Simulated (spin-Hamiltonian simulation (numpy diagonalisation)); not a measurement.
# A muon and two ¹H nuclei

Without an applied field, a muon's spin precesses in the fields of nearby nuclear moments. The curve is computed for a muon at rest with two ¹H nuclei 1.37 Å away that it sees at an angle of 156°, averaged over a powder.

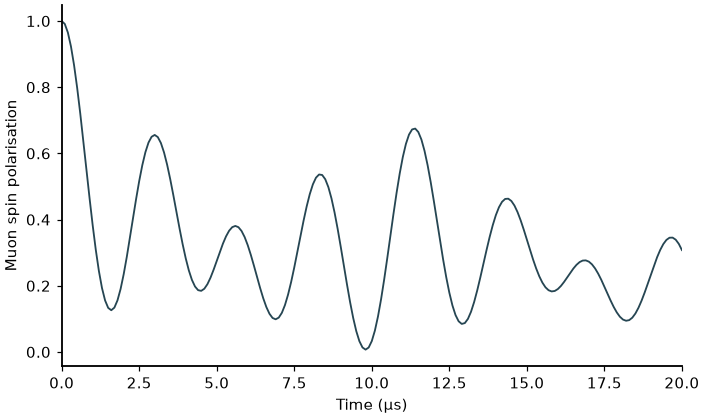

The polarisation first falls to 0.13 at 1.6 µs. The beat pattern contains several frequencies, the strongest near 0.35 and 0.26 MHz. They scale with the dipolar frequency (μ₀/4π) h γ_μ γ_n / r³, 0.149 MHz for the ¹H nuclei, and so with 1/r³: the signal measures the distance to them. For this arrangement of nuclei a share of 0.41 doesn't oscillate. The whole curve is multiplied by a slow Gaussian damping (0.064 µs⁻¹) that stands for all other nuclei, so it tends to zero at long times.
